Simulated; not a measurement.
# Simulated STM of Cu(111)-(2x2)-Mn surface alloy, part 2 of 3

Wanted: filled- and empty-state images of Cu(111)-(2x2)-Mn surface alloy.

Plane-wave DFT, PBE-D3(BJ), built-in PAW (the session's first sound run).

So far, work function, upper face (eV): step 2 (relaxing the slab) 4.41.

## 3. Images and spectra

This step: plane-wave DFT, PBE-D3(BJ), built-in PAW; Tersoff-Hamann images.

In the Tersoff-Hamann model the current follows the density of the states between the Fermi level and the bias, at the tip's place. That density is a faint tail, so the mesh is dense, empty bands are added and converged tightly, and narrow windows give the spectrum.

input.yaml

```yaml
crystal:
  lattice:
    - [5.1053109602, 0.0, 0.0]
    - [2.5526554801, 4.4213289857, 0.0]
    - [0.0, 0.0, 23.6647034153]
  atoms:
    - { symbol: Cu, position: [0.0, 0.0, 0.3591847255] }
    - { symbol: Cu, position: [0.0, 0.5, 0.3591847255] }
    - { symbol: Cu, position: [0.5, 0.0, 0.3591847255] }
    - { symbol: Cu, position: [0.5, 0.5, 0.3591847255] }
    - { symbol: Cu, position: [0.1666666667, 0.1666666667, 0.4472582769] }
    - { symbol: Cu, position: [0.1666666667, 0.6666666667, 0.4472582769] }
    - { symbol: Cu, position: [0.6666666667, 0.1666666667, 0.4472582769] }
    - { symbol: Cu, position: [0.6666666667, 0.6666666667, 0.4472582769] }
    - { symbol: Cu, position: [0.3344665799, 0.3344665799, 0.5332809883] }
    - { symbol: Cu, position: [0.3344665799, 0.8310668401, 0.5332809883] }
    - { symbol: Cu, position: [0.8310668401, 0.3344665799, 0.5332809883] }
    - { symbol: Cu, position: [0.8333333333, 0.8333333333, 0.5325252415] }
    - { symbol: Cu, position: [-0.0005373802, -0.0005373802, 0.6190857648] }
    - { symbol: Cu, position: [-0.0005373802, 0.5010747604, 0.6190857648] }
    - { symbol: Cu, position: [0.5010747604, -0.0005373802, 0.6190857648] }
    - { symbol: Mn, position: [0.5, 0.5, 0.6378717555], spin: 3.5 }
magnetization:
  spin_polarized: true
kpoints:
  mp_grid: { grid: [12, 12, 1] }
hamiltonian:
  xc: pbe
  dispersion: d3bj
scf:
  occupations: { method: fermi_dirac, width: 0.05 }
  convergence: { dr2_threshold: 1.0e-09 }
  n_extra_bands: 31
efield:
  axis: 3
  dipole_correction: true
  ramp_position: 0.97
  ramp_width: 0.06
output:
  band_densities:
    - { e_range: [-0.3, 0] }
    - { e_range: [-1.0, 0] }
    - { e_range: [-2.0, 0] }
    - { e_range: [0, 0.3] }
    - { e_range: [0, 1.0] }
    - { e_range: [0, 2.0] }
    - { e_range: [-2.0, -1.8] }
    - { e_range: [-1.8, -1.6] }
    - { e_range: [-1.6, -1.4] }
    - { e_range: [-1.4, -1.2] }
    - { e_range: [-1.2, -1.0] }
    - { e_range: [-1.0, -0.8] }
    - { e_range: [-0.8, -0.6] }
    - { e_range: [-0.6, -0.4] }
    - { e_range: [-0.4, -0.2] }
    - { e_range: [-0.2, 0.0] }
    - { e_range: [0.0, 0.2] }
    - { e_range: [0.2, 0.4] }
    - { e_range: [0.4, 0.6] }
    - { e_range: [0.6, 0.8] }
    - { e_range: [0.8, 1.0] }
    - { e_range: [1.0, 1.2] }
    - { e_range: [1.2, 1.4] }
    - { e_range: [1.4, 1.6] }
    - { e_range: [1.6, 1.8] }
    - { e_range: [1.8, 2.0] }
  band_residual_tolerance: 0.0001
  dos: { projected: true, e_range: [-5, 4] }
  write_potential: true
  write_density: true
  volumetric_format: npy
```

Command:

```bash
dft run input.yaml --threads 4 --pin off --max-ram 12288MiB --backend cpu --events-out ev --progress --plain --runs-dir out
```

Numbers of over 12 decimals in the logs are rounded to 6 here.

The program printed:

```text
Warning: the band count 181 (scf.n_extra_bands) hosts the net moment |M| = 3.5000 μB (N_el = 300) but caps the reachable moment at 2·n_bands − N_el = 62.0000 μB, below the 183 bands that the automatic rule leaves for it — a moment growing past the seed, or the majority channel's smearing tail, pins there with fewer empty majority states than that count leaves; raise or omit scf.n_extra_bands unless the cap is intended
[...]
Crystal: 16 atoms, lattice volume = 534.166 Å³
Basis set: ecut = 420 eV, 10513 PW (Γ)
Bands: 181, of which v1, the nominal top of the filled ones, is band 150 counted from 1 (149 counted from 0)
Symmetry: 6 space group operations
k-points: 19 of 144 (time reversal used)
[...]
Starting moments: Σ|m| = 3.5 μB on 1 of 16 sites
[...]
SCF iter   1: F=—  HF=-103291.940514 eV  |F-HF|=—  |Δ(HF+E_count)|=         —  Δρ=8.03e-2 (↑7.62e-2 ↓8.03e-2)  dr2=8.52e1  dr2_m=5.59e-1  M=4.223 μB ∫|m|=4.501 μB  β_m=1.00  ethr=3.10e-3  p=0.000 e·Å  D=1.51e-6 V/Å  ΔV_dip=-0.00 eV  dr2_dipole=1.16e0  V_vac-E_F(+/−)=4.46/4.46 eV  ⟨swp⟩=7.3  Hψ=28590  notcnv=0  defer=343
[...]
SCF iter  18: F=-103279.108639 eV  HF=-103279.108639 eV  |F-HF|=6.40e-10  |Δ(HF+E_count)|=  5.53e-10  Δρ=9.87e-8 (↑8.86e-8 ↓9.87e-8)  dr2=1.02e-10  dr2_m=1.63e-11  M=4.647 μB ∫|m|=4.956 μB  ethr=1.00e-12  p=0.044 e·Å  D=1.49e-2 V/Å  ΔV_dip=-0.35 eV  dr2_dipole=2.42e-12  V_vac-E_F(+/−)=4.45/4.80 eV  ⟨swp⟩=17.5  Hψ=31113  notcnv=0
[...]
SCF 1 converged in 18 iterations: F = -103279.108639 eV  dr2 = 1.02e-10
[...]
SCF converged after 18 iterations
Magnetization: 4.6475 μB (152.3237 up, 147.6763 down)
Absolute magnetization: 4.9651 μB (∫|ρ↑−ρ↓|, with the PAW one-centre terms)
[...]
Per-site moments (μB) at R_I (Å): [(0.00895453, 1.052970), (0.00895453, 1.052970), (0.00895453, 1.052970), (0.011588, 1.052970), (0.014878, 1.039118), (0.00736283, 1.030722), (0.00736283, 1.030722), (0.00736283, 1.030722), (0.020824, 1.035484), (0.020824, 1.035484), (0.020824, 1.035484), (0.00242476, 1.030722), (0.071352, 1.036761), (0.071352, 1.036761), (0.071352, 1.036761), (3.977986, 1.068822)]
Free energy (F): -103279.108639 eV
[...]
Internal energy: -103279.066145 eV  (E = F + TS)
E sigma→0 (E₀):  -103279.087392 eV
Entropy (-TS):   -0.042494 eV (-2.656 meV/atom)
Fermi energy:    3.066768 eV
Dipole field:    D = 0.014945 V/Å  (p = 0.044117 e·Å, saw-weighted, corrected)
Work function:   Φ+ = 4.4461 eV   Φ− = 4.7998 eV
[...]
--- Band table (eV; the first three rows and the last of 38) ---
  k-point 0 ↑: bands = [... 146 lower, 1.7752, 1.7761, 2.6579, 2.7970, 2.7970, 2.8217, 3.8217, 3.8252, ... 27 higher]
  k-point 1 ↑: bands = [... 146 lower, 1.7522, 1.8404, 2.4204, 2.7832, 2.8197, 2.8904, 3.2623, 3.7101, ... 27 higher]
  k-point 2 ↑: bands = [... 146 lower, 1.6859, 1.8059, 2.1258, 2.4466, 2.8558, 2.8619, 3.2461, 3.5749, ... 27 higher]
  k-point 18 ↓: bands = [... 146 lower, 2.2948, 2.3773, 3.4863, 3.5318, 3.8677, 4.0977, 4.1662, 4.7937, ... 27 higher]
--- Band densities, each state counted as filled ---
  window                                       electrons  max residual (eV)  cut levels
  e_range: [-0.3, 0]                 1.395833 + 0.770833             3.1e-6           0
  e_range: [-1, 0]                   3.069444 + 3.194444             3.1e-6           0
  e_range: [-2, 0]                 22.722222 + 21.763889             3.1e-6           0
  e_range: [0, 0.3]                  0.333333 + 1.041667             1.9e-5           0
  e_range: [0, 1]                    2.229167 + 4.520833             3.1e-5           0
  e_range: [0, 2]                    4.937500 + 8.826389             3.1e-5           0
  e_range: [-2, -1.8]                5.986111 + 5.812500             1.4e-6           0
  e_range: [-1.8, -1.6]              7.493056 + 6.833333             1.3e-6           0
  e_range: [-1.6, -1.4]              4.645833 + 4.277778             1.2e-6           0
  e_range: [-1.4, -1.2]              1.111111 + 1.270833             1.9e-6           0
  e_range: [-1.2, -1]                0.416667 + 0.375000             2.0e-6           0
  e_range: [-1, -0.8]                0.708333 + 0.930556             1.9e-6           0
  e_range: [-0.8, -0.6]              0.750000 + 0.506944             2.0e-6           0
  e_range: [-0.6, -0.4]              0.131944 + 0.631944             2.0e-6           0
  e_range: [-0.4, -0.2]              0.895833 + 0.645833             2.1e-6           0
  e_range: [-0.2, 0]                 0.583333 + 0.479167             3.1e-6           0
  e_range: [0, 0.2]                  0.250000 + 0.854167             1.9e-5           0
  e_range: [0.2, 0.4]                0.458333 + 0.625000             1.7e-5           0
  e_range: [0.4, 0.6]                1.000000 + 0.562500             3.1e-5           0
  e_range: [0.6, 0.8]                0.229167 + 1.430556             2.4e-5           0
  e_range: [0.8, 1]                  0.291667 + 1.048611             1.8e-5           0
  e_range: [1, 1.2]                  0.708333 + 0.673611             1.6e-5           0
  e_range: [1.2, 1.4]                0.645833 + 1.159722             1.5e-5           0
  e_range: [1.4, 1.6]                0.430556 + 1.041667             1.2e-5           0
  e_range: [1.6, 1.8]                0.423611 + 0.798611             1.3e-5           0
  e_range: [1.8, 2]                  0.500000 + 0.631944             1.2e-5           0
```

Wall time 5.8 min (4 threads of Intel Xeon Platinum 8259CL at 2.50GHz (Skylake/Cascade Lake), shared host); peak memory 4.7 GiB; 21 min of CPU time.

Reading the cycles: dr2 is the Hartree energy of the density residual (eV), the measure of convergence; HF is the Harris–Foulkes estimate of the energy, which meets the free energy F at convergence.

This step gave:

```
energy at zero smearing        : -103279.0874 eV
total moment                   : 4.647 μB
work function, upper face      : 4.446 eV
work function, lower face      : 4.800 eV
dipole along the normal        : 0.04412 e·Å
decay constant at -0.3 V       : 1.143 Å⁻¹
decay constant at -1 V         : 1.163 Å⁻¹
decay constant at -2 V         : 1.194 Å⁻¹
decay constant at +0.3 V       : 1.096 Å⁻¹
decay constant at +1 V         : 1.058 Å⁻¹
decay constant at +2 V         : 0.9982 Å⁻¹
step between the vacuum levels : -0.3537 eV
```

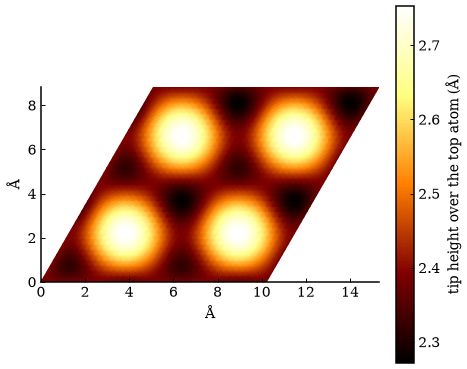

Tip height over the top atom over a1 and a2. Constant current at the density 1.029e-03 e/Å^3, sample bias +1 V, tip polarisation 0.4 along the up spin. The cell is repeated, with its origin at the lower left corner.

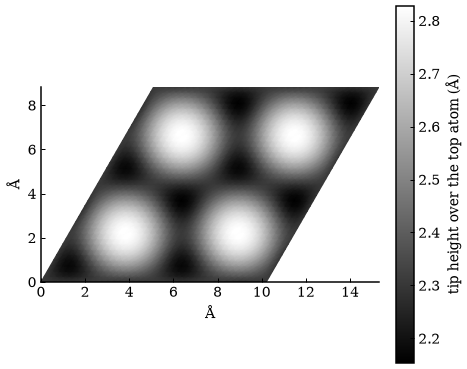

Tip height over the top atom over a1 and a2. Constant current at the density 2.610e-03 e/Å^3, sample bias +2 V, tip polarisation 0.4 along the up spin. The cell is repeated, with its origin at the lower left corner.

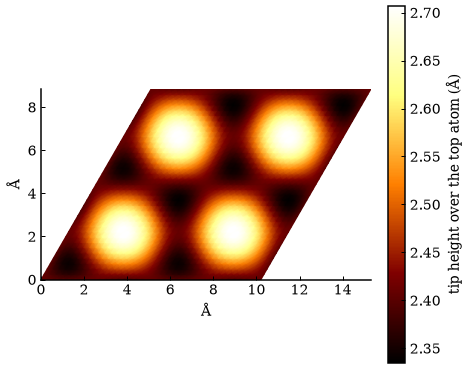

Tip height over the top atom over a1 and a2. Constant current at the density 2.537e-04 e/Å^3, sample bias -0.3 V, tip polarisation 0.4 along the up spin. The cell is repeated, with its origin at the lower left corner.

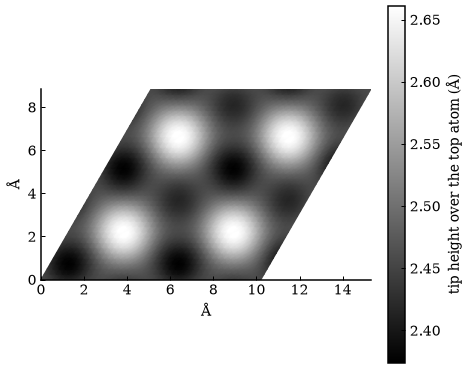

Tip height over the top atom over a1 and a2. Constant current at the density 1.050e-03 e/Å^3, sample bias -2 V. The cell is repeated, with its origin at the lower left corner.

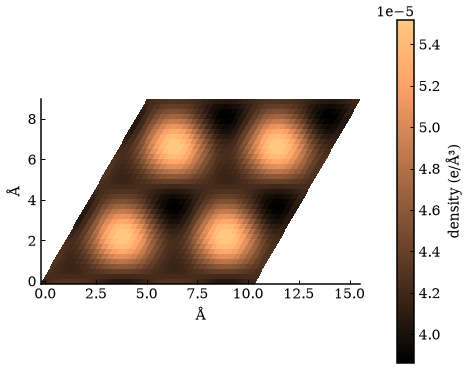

Density over a1 and a2. Constant height 4 Å over the top atom, sample bias +1 V. The cell is repeated, with its origin at the lower left corner.

Table of local density of states 4 A over the top atom by energy, zero at the Fermi level; values in e/(Å³ eV):

```csv
energy (eV),mean over the cell,over Mn (atom 16),over Cu (atom 13)
-1.90,8.9e-6,1.4e-5,7.5e-6
-1.70,6.9e-6,8.7e-6,6.5e-6
-1.50,7.7e-6,9.5e-6,7.2e-6
-1.30,1.5e-5,1.9e-5,1.4e-5
-1.10,1.4e-5,1.6e-5,1.3e-5
-0.90,1.4e-5,1.7e-5,1.3e-5
-0.70,1.7e-5,2.1e-5,1.5e-5
-0.50,1.9e-5,2.2e-5,1.8e-5
-0.30,2.9e-5,3.4e-5,2.7e-5
-0.10,2.5e-5,3.0e-5,2.4e-5
0.10,3.9e-5,4.1e-5,3.8e-5
0.30,2.8e-5,3.6e-5,2.6e-5
0.50,4.2e-5,5.3e-5,3.8e-5
0.70,3.7e-5,4.6e-5,3.5e-5
0.90,8.0e-5,1.0e-4,7.3e-5
1.10,6.2e-5,9.1e-5,5.3e-5
1.30,1.1e-4,1.8e-4,8.9e-5
1.50,7.8e-5,1.4e-4,5.9e-5
1.70,1.3e-4,2.2e-4,9.6e-5
1.90,1.3e-4,2.4e-4,9.2e-5
```

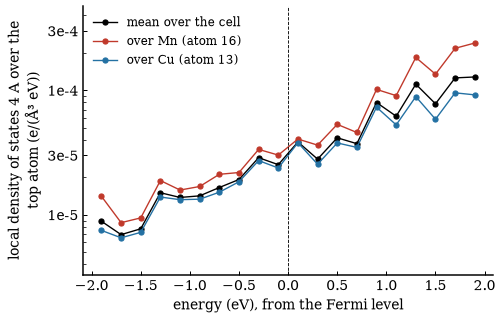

Local density of states 4 A over the top atom, plotted against energy.

Spin polarisation of the vacuum states at 4 A against energy, zero at the Fermi level:

```csv
energy (eV),mean over the cell,over Mn (atom 16),over Cu (atom 13)
-1.90,0.211,0.534,0.0352
-1.70,0.0806,0.426,-0.0604
-1.50,0.0344,0.329,-0.0866
-1.30,0.283,0.494,0.191
-1.10,0.00387,0.333,-0.121
-0.90,0.0496,0.236,-0.0262
-0.70,0.477,0.671,0.391
-0.50,0.111,0.354,0.0208
-0.30,0.201,0.503,0.0825
-0.10,0.372,0.746,0.220
0.10,0.275,0.681,0.136
0.30,0.422,0.860,0.226
0.50,0.434,0.647,0.336
0.70,-0.242,-0.126,-0.298
0.90,-0.206,0.0859,-0.334
1.10,-0.0412,-0.0511,-0.0438
1.30,-0.334,-0.262,-0.379
1.50,-0.204,-0.275,-0.138
1.70,-0.417,-0.490,-0.358
1.90,-0.509,-0.432,-0.568
```

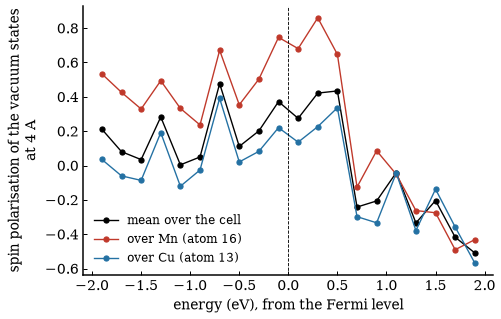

Spin polarisation of the vacuum states at 4 A, plotted against energy.

States from 0 to 0.3 eV. The planar mean of the window's density by height over the top atom:

```csv
height over the top atom (Å),planar mean of the window's density (e/Å³)
1.50,0.00153
1.75,9.8e-4
2.00,6.1e-4
2.25,3.7e-4
2.50,2.2e-4
2.75,1.3e-4
3.00,8.0e-5
3.25,4.7e-5
3.50,2.8e-5
3.75,1.6e-5
4.00,9.3e-6
4.25,5.4e-6
4.50,3.1e-6
4.75,1.8e-6
5.00,1.0e-6
5.25,5.7e-7
5.50,3.3e-7
5.75,1.9e-7
6.00,1.1e-7
6.25,6.1e-8
6.50,3.5e-8
6.75,2.0e-8
7.00,1.2e-8
```

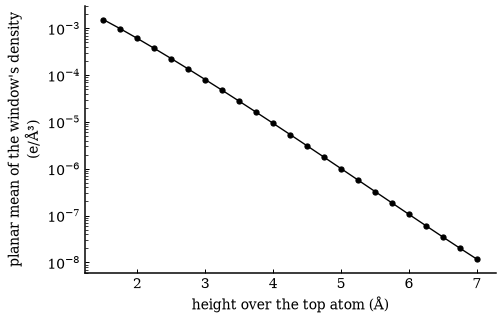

Planar mean of the window's density against height over the top atom.

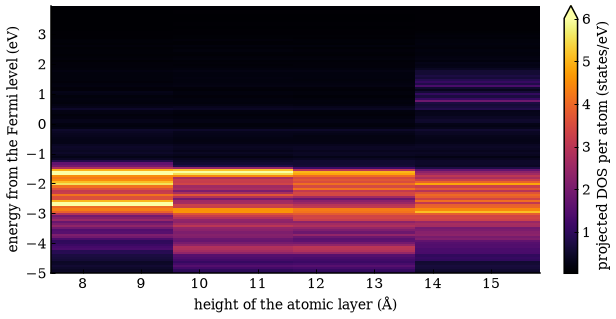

Projected DOS per atom over height of the atomic layer and energy from the Fermi level. Layers: Cu4 Cu4 Cu4 MnCu3 from below.

Site moment by atom:

```csv
atom,site moment (μB)
Cu1,0.01
Cu2,0.01
Cu3,0.01
Cu4,0.01
Cu5,0.01
Cu6,0.01
Cu7,0.01
Cu8,0.01
Cu9,0.02
Cu10,0.02
Cu11,0.02
Cu12,0.00
Cu13,0.07
Cu14,0.07
Cu15,0.07
Mn16,3.98
```

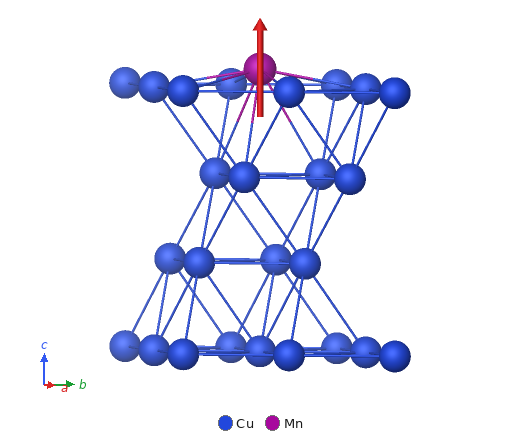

Site moment as arrows, the longest 3.98 μB. Up and down stand for the sign. Arrows give size and sign along the axis of quantisation, drawn up and down the page. Some periodic images of atoms are drawn too.

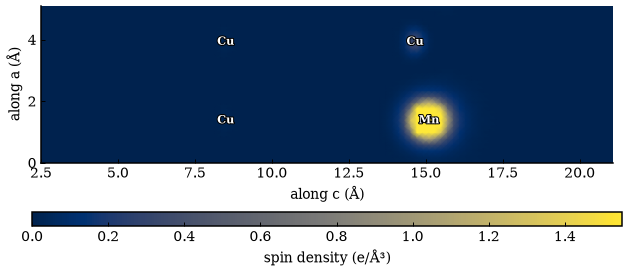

Spin density in the ca plane at fractional y = 0.500, with atoms of Cu and Mn within 0.2 Å of it. The map starts off the cell's origin, so that atoms lie inside it. The far vacuum is left out of the map.

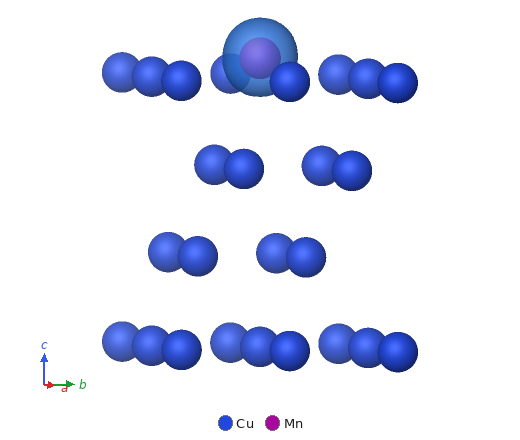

Surface of spin density = 0.26 e/Å³, which holds about 70 % of the integral of its size.

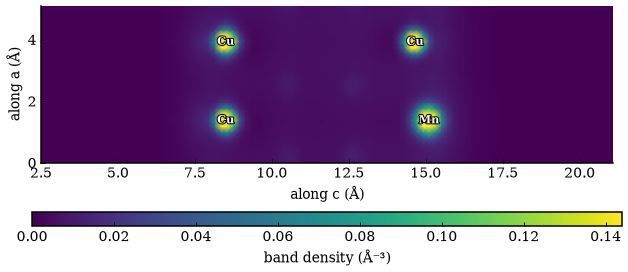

Band density in the ca plane at fractional y = 0.500, with atoms of Cu and Mn within 0.2 Å of it. The map starts off the cell's origin, so that atoms lie inside it. The far vacuum is left out of the map.

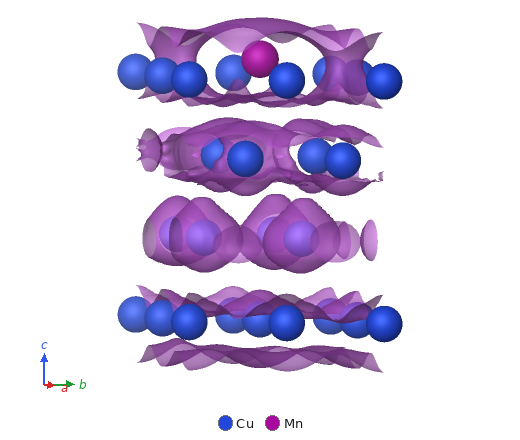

Surface of band density = 0.0062 Å⁻³, which holds about 70 % of the integral of its size.

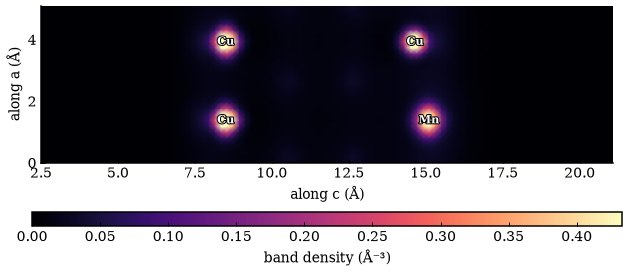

Band density in the ca plane at fractional y = 0.500, with atoms of Cu and Mn within 0.2 Å of it. The map starts off the cell's origin, so that atoms lie inside it. The far vacuum is left out of the map.

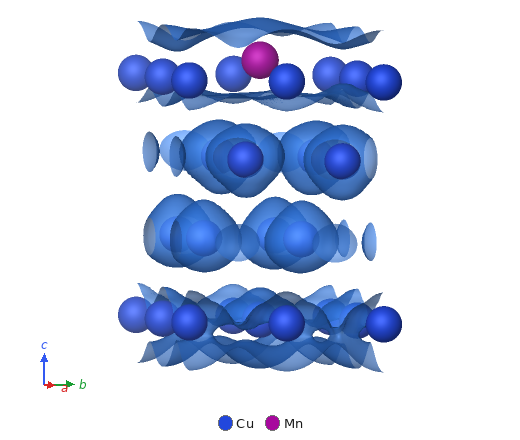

Surface of band density = 0.017 Å⁻³, which holds about 70 % of the integral of its size.

By hand: a state at energy E under a flat barrier decays with κ = 0.512 √(barrier in eV) Å⁻¹. For the window at +0.3 V the mean barrier is 4.45 − (+0.15) = 4.30 eV, so κ = 1.06 Å⁻¹ for states at the zone centre; the fit gives 1.10 Å⁻¹. It is larger, as for states with momentum along the surface, which decay faster.

Over the biases and setpoints the corrugation runs from 0.084 to 0.71 Å.

(Part 2 of 3 ends here.)

[Logs are printed without paths, hosts, clocks, repeated set-up lines and the standing remarks that a program may print on its own settings, such as how far it seeks lower states.]

[Hosts, paths, dates, database ids (printed as entryN), source tags and the programs' standing remarks are cut or masked in the printed files.]
